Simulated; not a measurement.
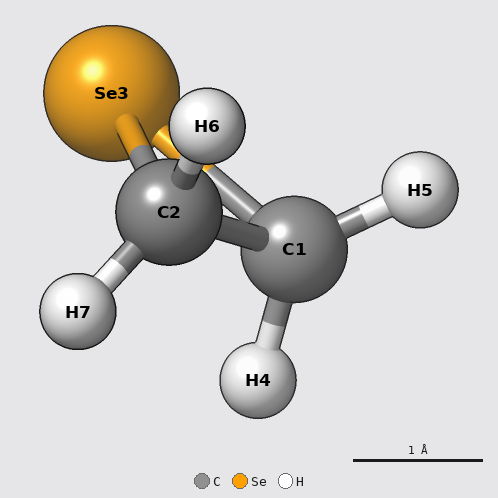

Simulated data, not a measurement (program: the program).

Atoms carry their numbers in the input. Geometry: moved along internal coordinates away from the minimum.

What are the angles C2–C1–Se3, C2–C1–H4, C2–C1–H5, Se3–C1–H4, Se3–C1–H5, H4–C1–H5, C1–C2–Se3, C1–C2–H6, C1–C2–H7, Se3–C2–H6, Se3–C2–H7, H6–C2–H7, C1–Se3–C2?

| angle | degrees |
| --- | --- |
| C2–C1–Se3 | 68.0 |
| C2–C1–H4 | 100.4 |
| C2–C1–H5 | 118.4 |
| Se3–C1–H4 | 108.7 |
| Se3–C1–H5 | 113.8 |
| H4–C1–H5 | 130.3 |
| C1–C2–Se3 | 68.0 |
| C1–C2–H6 | 118.4 |
| C1–C2–H7 | 118.4 |
| Se3–C2–H6 | 113.8 |
| Se3–C2–H7 | 113.8 |
| H6–C2–H7 | 115.4 |
| C1–Se3–C2 | 43.9 |

Run time: the run behind this (7 atoms in its input) needed 1.8 s on 2 threads (processor not recorded). The program was a development build.
